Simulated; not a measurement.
# Run report: CH$_{8}$OSi$_{2}$, molecular dynamics (part 1 of 3)

- system: CH$_{8}$OSi$_{2}$
- method: RKS PBE/6-31G*

It belongs to a series of runs on one base structure; here: dynamics from the start. Figures and captions count atoms from 1; the log counts them from 0 in places.

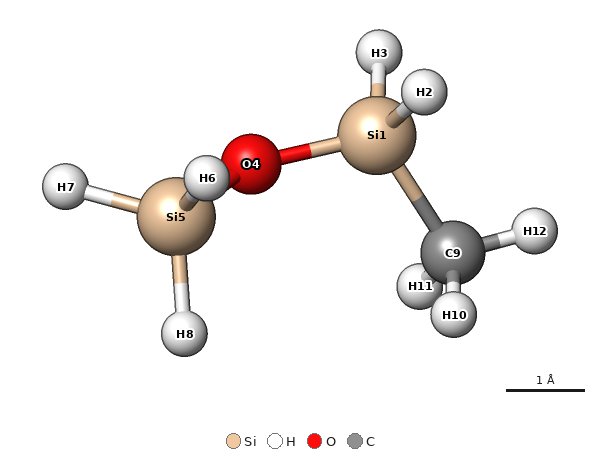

The input geometry (ball-and-stick view, seen at a tilt; atoms are numbered from 1 in the order of the input). Bond lengths as drawn: C–H 1.10 Å, C–Si 1.88 Å, H–Si 1.50 to 1.51 Å and O–Si 1.67 to 1.68 Å.

### Input file
```yaml
crystal:
  periodic: [false, false, false]
  atoms:
    - { symbol: Si, position_ang: [-0.175752, -0.130492, -0.083829] }
    - { symbol: H, position_ang: [-0.525402, -0.140682, 1.381035] }
    - { symbol: H, position_ang: [1.273121, 0.227418, -0.231895] }
    - { symbol: O, position_ang: [-1.050588, 1.067784, -0.861589] }
    - { symbol: Si, position_ang: [-2.585608, 1.713153, -0.860865] }
    - { symbol: H, position_ang: [-3.110875, 1.86786, 0.540404] }
    - { symbol: H, position_ang: [-2.530381, 3.058493, -1.517409] }
    - { symbol: H, position_ang: [-3.542073, 0.840037, -1.625085] }
    - { symbol: C, position_ang: [-0.506187, -1.828449, -0.827257] }
    - { symbol: H, position_ang: [-1.563268, -2.12325, -0.713011] }
    - { symbol: H, position_ang: [-0.259337, -1.848767, -1.902091] }
    - { symbol: H, position_ang: [0.11355, -2.590203, -0.321508] }
basis:
  gaussian: { orbitals: "6-31G*" }
hamiltonian:
  xc: pbe
md:
  timestep: 0.25
  n_steps: 36
  ensemble: nvt_nose_hoover
  temperature: 700.0
  initial_velocities: maxwell_boltzmann
  seed: 980106
```

Run as:
```bash
dft run input.yaml --threads 1 --pin off --max-ram 2048MiB --backend cpu --events-out ev --progress --plain --runs-dir out
```

### Output
```
Engine: dft, x86_64-unknown-linux-gnu
Functional definition: PBE
  parameter kappa = 0.804
  parameter beta = 0.06672455060314922
  exchange = pbe_x(kappa = kappa, mu = beta*pi^2/3)
  correlation = pbe_c(beta = beta)
1074 factors; their error is unknown
mean field evaluation 1: about -18948.3628 eV, gradient 7.0e1 eV
mean field evaluation 2: about -18912.8074 eV, gradient 1.4e2 eV
mean field evaluation 4: about -18958.1438 eV, gradient 9.8e0 eV
mean field evaluation 8: about -18958.2765 eV, gradient 1.8e-1 eV
mean field evaluation 16: about -18958.2765 eV, gradient 2.1e-5 eV
mean field -18958.27653228 eV, -696.7038121799 hartree, gradient 2.1e-5 eV, S^2 0.000000; 0 other end points of the search recorded, 0 dependent functions left out
the calculation of the forces begins
reference -18958.27657085 eV, -696.7038135975 hartree; 25, 25 occupied and 59, 59 virtual orbitals, 1074 factors
md step     0: t =     0.00 fs  T =   700.0 K  F+E_penalty+E_count = -18958.27653228 eV  E_kin = 0.904820 eV  conserved = -18957.37171229 eV  (25 SCF iters)
these checks for a lower state are left out or cut short: starts, cluster_reference, orbital_swaps, neighbouring_geometries, increment
1074 factors; their error is unknown
mean field -18958.26997865 eV, -696.7035713385 hartree, gradient 1.6e-5 eV, S^2 0.000000; 0 other end points of the search recorded, 0 dependent functions left out
[... from here on the field's lines of each further geometry are left out, up to the last ...]
md step     1: t =     0.25 fs  T =   695.0 K  F+E_penalty+E_count = -18958.26997865 eV  E_kin = 0.898307 eV  conserved = -18957.37167163 eV  (28 SCF iters)
md step     2: t =     0.50 fs  T =   680.3 K  F+E_penalty+E_count = -18958.25088138 eV  E_kin = 0.879295 eV  conserved = -18957.37158630 eV  (28 SCF iters)
md step     3: t =     0.75 fs  T =   656.9 K  F+E_penalty+E_count = -18958.22053336 eV  E_kin = 0.849069 eV  conserved = -18957.37146486 eV  (29 SCF iters)
md step     4: t =     1.00 fs  T =   626.3 K  F+E_penalty+E_count = -18958.18080836 eV  E_kin = 0.809493 eV  conserved = -18957.37131733 eV  (28 SCF iters)
md step     5: t =     1.25 fs  T =   590.2 K  F+E_penalty+E_count = -18958.13400326 eV  E_kin = 0.762853 eV  conserved = -18957.37115423 eV  (28 SCF iters)
md step     6: t =     1.50 fs  T =   550.6 K  F+E_penalty+E_count = -18958.08266782 eV  E_kin = 0.711687 eV  conserved = -18957.37098740 eV  (29 SCF iters)
md step     7: t =     1.75 fs  T =   509.5 K  F+E_penalty+E_count = -18958.02942480 eV  E_kin = 0.658609 eV  conserved = -18957.37082743 eV  (29 SCF iters)
md step     8: t =     2.00 fs  T =   468.9 K  F+E_penalty+E_count = -18957.97679696 eV  E_kin = 0.606131 eV  conserved = -18957.37068442 eV  (29 SCF iters)
md step     9: t =     2.25 fs  T =   430.5 K  F+E_penalty+E_count = -18957.92704663 eV  E_kin = 0.556508 eV  conserved = -18957.37056626 eV  (29 SCF iters)
md step    10: t =     2.50 fs  T =   395.8 K  F+E_penalty+E_count = -18957.88204585 eV  E_kin = 0.511605 eV  conserved = -18957.37047874 eV  (29 SCF iters)
md step    11: t =     2.75 fs  T =   365.8 K  F+E_penalty+E_count = -18957.84318604 eV  E_kin = 0.472812 eV  conserved = -18957.37042445 eV  (29 SCF iters)
md step    12: t =     3.00 fs  T =   341.2 K  F+E_penalty+E_count = -18957.81133700 eV  E_kin = 0.440999 eV  conserved = -18957.37040249 eV  (23 SCF iters)
md step    13: t =     3.25 fs  T =   322.2 K  F+E_penalty+E_count = -18957.78685602 eV  E_kin = 0.416527 eV  conserved = -18957.37040920 eV  (22 SCF iters)
md step    14: t =     3.50 fs  T =   308.9 K  F+E_penalty+E_count = -18957.76963958 eV  E_kin = 0.399298 eV  conserved = -18957.37043969 eV  (23 SCF iters)
md step    15: t =     3.75 fs  T =   300.8 K  F+E_penalty+E_count = -18957.75920220 eV  E_kin = 0.388833 eV  conserved = -18957.37048782 eV  (29 SCF iters)
md step    16: t =     4.00 fs  T =   297.4 K  F+E_penalty+E_count = -18957.75476951 eV  E_kin = 0.384362 eV  conserved = -18957.37054792 eV  (29 SCF iters)
md step    17: t =     4.25 fs  T =   297.8 K  F+E_penalty+E_count = -18957.75536746 eV  E_kin = 0.384918 eV  conserved = -18957.37061542 eV  (29 SCF iters)
md step    18: t =     4.50 fs  T =   301.3 K  F+E_penalty+E_count = -18957.75989763 eV  E_kin = 0.389404 eV  conserved = -18957.37068712 eV  (27 SCF iters)
md step    19: t =     4.75 fs  T =   306.9 K  F+E_penalty+E_count = -18957.76719331 eV  E_kin = 0.396658 eV  conserved = -18957.37076096 eV  (29 SCF iters)
md step    20: t =     5.00 fs  T =   313.7 K  F+E_penalty+E_count = -18957.77605761 eV  E_kin = 0.405482 eV  conserved = -18957.37083567 eV  (29 SCF iters)
md step    21: t =     5.25 fs  T =   320.8 K  F+E_penalty+E_count = -18957.78528938 eV  E_kin = 0.414677 eV  conserved = -18957.37091028 eV  (29 SCF iters)
md step    22: t =     5.50 fs  T =   327.3 K  F+E_penalty+E_count = -18957.79370537 eV  E_kin = 0.423062 eV  conserved = -18957.37098351 eV  (29 SCF iters)
md step    23: t =     5.75 fs  T =   332.3 K  F+E_penalty+E_count = -18957.80016824 eV  E_kin = 0.429501 eV  conserved = -18957.37105299 eV  (29 SCF iters)
md step    24: t =     6.00 fs  T =   334.9 K  F+E_penalty+E_count = -18957.80362941 eV  E_kin = 0.432950 eV  conserved = -18957.37111463 eV  (29 SCF iters)
md step    25: t =     6.25 fs  T =   334.6 K  F+E_penalty+E_count = -18957.80319328 eV  E_kin = 0.432517 eV  conserved = -18957.37116313 eV  (29 SCF iters)
md step    26: t =     6.50 fs  T =   330.8 K  F+E_penalty+E_count = -18957.79820270 eV  E_kin = 0.427553 eV  conserved = -18957.37119185 eV  (29 SCF iters)
md step    27: t =     6.75 fs  T =   323.2 K  F+E_penalty+E_count = -18957.78834171 eV  E_kin = 0.417746 eV  conserved = -18957.37119328 eV  (28 SCF iters)
md step    28: t =     7.00 fs  T =   312.0 K  F+E_penalty+E_count = -18957.77374333 eV  E_kin = 0.403238 eV  conserved = -18957.37116057 eV  (29 SCF iters)
md step    29: t =     7.25 fs  T =   297.6 K  F+E_penalty+E_count = -18957.75508137 eV  E_kin = 0.384704 eV  conserved = -18957.37109089 eV  (28 SCF iters)
md step    30: t =     7.50 fs  T =   281.1 K  F+E_penalty+E_count = -18957.73361315 eV  E_kin = 0.363399 eV  conserved = -18957.37098547 eV  (28 SCF iters)
md step    31: t =     7.75 fs  T =   263.9 K  F+E_penalty+E_count = -18957.71114759 eV  E_kin = 0.341124 eV  conserved = -18957.37085149 eV  (28 SCF iters)
md step    32: t =     8.00 fs  T =   247.6 K  F+E_penalty+E_count = -18957.68991332 eV  E_kin = 0.320093 eV  conserved = -18957.37070441 eV  (28 SCF iters)
md step    33: t =     8.25 fs  T =   234.2 K  F+E_penalty+E_count = -18957.67231515 eV  E_kin = 0.302689 eV  conserved = -18957.37056549 eV  (28 SCF iters)
md step    34: t =     8.50 fs  T =   225.2 K  F+E_penalty+E_count = -18957.66060356 eV  E_kin = 0.291140 eV  conserved = -18957.37045820 eV  (29 SCF iters)
md step    35: t =     8.75 fs  T =   222.2 K  F+E_penalty+E_count = -18957.65651064 eV  E_kin = 0.287158 eV  conserved = -18957.37040364 eV  (28 SCF iters)
the calculation of the forces begins
reference -18957.66096739 eV, -696.6811905876 hartree; 25, 25 occupied and 59, 59 virtual orbitals, 1074 factors
1074 factors; their error is unknown
mean field evaluation 288: about -18955.5850 eV, gradient 3.1e1 eV
mean field -18957.66092855 eV, -696.6811891601 hartree, gradient 1.7e-5 eV, S^2 0.000000; 1 other end points of the search recorded, 0 dependent functions left out
the calculation of the forces begins
reference -18957.66096739 eV, -696.6811905876 hartree; 25, 25 occupied and 59, 59 virtual orbitals, 1074 factors
md step    36: t =     9.00 fs  T =   225.6 K  F+E_penalty+E_count = -18957.66092855 eV  E_kin = 0.291624 eV  conserved = -18957.37041481 eV  (26 SCF iters)
```

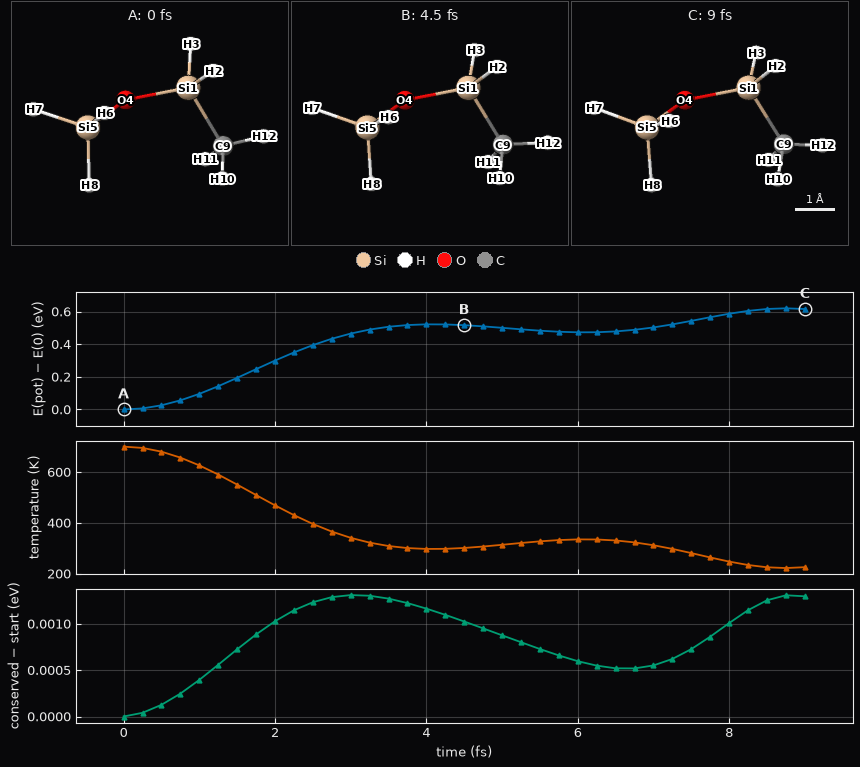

Frames of the molecular dynamics (ball-and-stick, seen at a tilt) above the curves, on which the letters mark them. The trajectory kept here has 37 frames over 9 fs. The temperature starts at 700 K, ranges from 222 to 700 K and averages 291 K over the second half. The potential energy ends 0.616 eV above its first value. The conserved quantity stays within 0.0013 eV. After an unweighted best fit of the last frame on the first, the root-mean-square displacement is 0.15 Å, and H3 has moved furthest (0.26 Å).

```
Total energy: -18957.66096739 eV, -696.6811905876 hartree
Atom 0 at    -0.169401    -0.136915    -0.080610 Å, force     1.019789     0.175997    -1.001295 eV/Å
Atom 1 at    -0.355687    -0.145284     1.391034 Å, force    -0.164989     0.195122     0.282107 eV/Å
Atom 2 at     1.319642    -0.060205    -0.442643 Å, force    -0.424142     0.738807     0.336917 eV/Å
Atom 3 at    -1.073323     1.083004    -0.854958 Å, force     1.239540    -0.737995     0.682427 eV/Å
Atom 4 at    -2.594993     1.729710    -0.866631 Å, force    -0.370442    -1.294158    -0.307366 eV/Å
Atom 5 at    -3.213272     1.645807     0.492190 Å, force    -0.045859     0.372567     0.172296 eV/Å
Atom 6 at    -2.511449     3.073276    -1.471830 Å, force    -0.137885     0.379439    -0.004582 eV/Å
Atom 7 at    -3.417219     0.761410    -1.707093 Å, force    -0.073087     0.488103     0.016730 eV/Å
Atom 8 at    -0.469509    -1.817188    -0.796248 Å, force    -4.429927     1.262913    -1.065255 eV/Å
Atom 9 at    -1.614890    -2.035620    -0.790070 Å, force     1.258993     0.304844     0.133945 eV/Å
Atom 10 at    -0.261120    -1.922256    -1.841754 Å, force     0.457183     0.548564    -1.255328 eV/Å
Atom 11 at    -0.082303    -2.684322    -0.423186 Å, force     1.670826    -2.434201     2.009404 eV/Å
Dipole moment:    -0.149543    -0.096890     0.051755 e Å
```

### Trajectory as extended XYZ (Å, eV, eV/Å), 37 frames, from step=0 to step=36
```
12
Properties=species:S:1:pos:R:3:forces:R:3 step=0 time_fs=0.0 energy=-18958.27653 temperature=700.0
Si   -0.1758   -0.1305   -0.0838    0.0005  -0.0026  -0.0047
H    -0.5254   -0.1407    1.3810    0.0007   0.0003  -0.0012
H     1.2731    0.2274   -0.2319   -0.0017  -0.0003   0.0000
O    -1.0506    1.0678   -0.8616   -0.0104  -0.0018   0.0068
Si   -2.5856    1.7132   -0.8609   -0.0010   0.0039   0.0044
H    -3.1109    1.8679    0.5404    0.0053  -0.0017  -0.0127
H    -2.5304    3.0585   -1.5174   -0.0017  -0.0114   0.0025
H    -3.5421    0.8400   -1.6251    0.0070   0.0079   0.0029
C    -0.5062   -1.8284   -0.8273   -0.0021   0.0062  -0.0001
H    -1.5633   -2.1232   -0.7130    0.0030   0.0008  -0.0002
H    -0.2593   -1.8488   -1.9021   -0.0007  -0.0003   0.0019
H     0.1136   -2.5902   -0.3215    0.0011  -0.0011   0.0006
12
Properties=species:S:1:pos:R:3:forces:R:3 step=1 time_fs=0.2 energy=-18958.26998 temperature=695.0
Si   -0.1755   -0.1307   -0.0840   -0.0576  -0.0024   0.1477
H    -0.5221   -0.1418    1.3924    0.0327   0.0096  -0.1744
H     1.2717    0.2151   -0.2385    0.0525   0.0449   0.0028
O    -1.0517    1.0685   -0.8616    0.0544  -0.0443   0.0378
Si   -2.5858    1.7135   -0.8612   -0.0148   0.0807   0.0565
H    -3.1157    1.8600    0.5436    0.0313   0.0091  -0.0769
H    -2.5288    3.0630   -1.5190   -0.0126  -0.0766   0.0435
H    -3.5358    0.8382   -1.6250   -0.0319  -0.0089  -0.0291
C    -0.5059   -1.8264   -0.8257    0.4158  -0.2944  -0.0801
H    -1.5559   -2.1187   -0.7180   -0.2609  -0.0705   0.0484
H    -0.2602   -1.8561   -1.9061   -0.0136   0.0497   0.1569
H     0.1144   -2.6074   -0.3225   -0.1953   0.3032  -0.1331
12
Properties=species:S:1:pos:R:3:forces:R:3 step=2 time_fs=0.5 energy=-18958.25088 temperature=680.3
Si   -0.1753   -0.1309   -0.0843   -0.1121   0.0000   0.2920
H    -0.5188   -0.1429    1.4036    0.0618   0.0187  -0.3386
H     1.2704    0.2029   -0.2451    0.1060   0.0894   0.0054
O    -1.0527    1.0692   -0.8617    0.1192  -0.0864   0.0686
Si   -2.5860    1.7138   -0.8614   -0.0288   0.1550   0.1083
H    -3.1205    1.8522    0.5467    0.0569   0.0204  -0.1398
H    -2.5272    3.0674   -1.5205   -0.0234  -0.1399   0.0832
H    -3.5296    0.8364   -1.6250   -0.0705  -0.0258  -0.0612
C    -0.5056   -1.8244   -0.8242    0.8169  -0.5802  -0.1700
H    -1.5487   -2.1141   -0.7230   -0.5300  -0.1433   0.0957
H    -0.2611   -1.8633   -1.9100   -0.0241   0.1013   0.3056
H     0.1152   -2.6245   -0.3235   -0.3720   0.5908  -0.2494
12
Properties=species:S:1:pos:R:3:forces:R:3 step=3 time_fs=0.8 energy=-18958.22053 temperature=656.9
Si   -0.1751   -0.1312   -0.0845   -0.1623   0.0048   0.4270
H    -0.5155   -0.1440    1.4147    0.0879   0.0277  -0.4929
H     1.2691    0.1907   -0.2517    0.1580   0.1328   0.0079
O    -1.0538    1.0699   -0.8617    0.1840  -0.1279   0.0990
Si   -2.5862    1.7142   -0.8617   -0.0429   0.2259   0.1594
H    -3.1253    1.8443    0.5498    0.0821   0.0324  -0.2007
H    -2.5256    3.0717   -1.5220   -0.0341  -0.2005   0.1214
H    -3.5234    0.8346   -1.6250   -0.1085  -0.0426  -0.0929
C    -0.5052   -1.8225   -0.8227    1.1927  -0.8487  -0.2671
H    -1.5418   -2.1097   -0.7278   -0.7975  -0.2157   0.1407
H    -0.2620   -1.8705   -1.9137   -0.0318   0.1539   0.4454
H     0.1157   -2.6412   -0.3247   -0.5274   0.8580  -0.3475
12
Properties=species:S:1:pos:R:3:forces:R:3 step=4 time_fs=1.0 energy=-18958.18081 temperature=626.3
Si   -0.1749   -0.1314   -0.0847   -0.2077   0.0118   0.5521
H    -0.5121   -0.1450    1.4254    0.1110   0.0366  -0.6366
H     1.2679    0.1786   -0.2583    0.2077   0.1750   0.0105
O    -1.0549    1.0706   -0.8617    0.2484  -0.1689   0.1291
Si   -2.5863    1.7146   -0.8620   -0.0574   0.2924   0.2092
H    -3.1301    1.8365    0.5527    0.1065   0.0450  -0.2590
H    -2.5240    3.0760   -1.5234   -0.0447  -0.2580   0.1576
H    -3.5172    0.8327   -1.6251   -0.1456  -0.0589  -0.1239
C    -0.5048   -1.8205   -0.8212    1.5349  -1.0991  -0.3681
H    -1.5354   -2.1054   -0.7327   -1.0554  -0.2852   0.1825
H    -0.2629   -1.8776   -1.9172   -0.0366   0.2071   0.5741
H     0.1159   -2.6574   -0.3260   -0.6612   1.1023  -0.4274
```

Cost: the PBE/6-31G* dynamics run behind this (12 atoms in its input) needed 2 min (wall time) on one thread of AMD EPYC 7R43 (Zen 3), with a peak memory of 0.14 GiB. The host was shared, and the program was a development build.
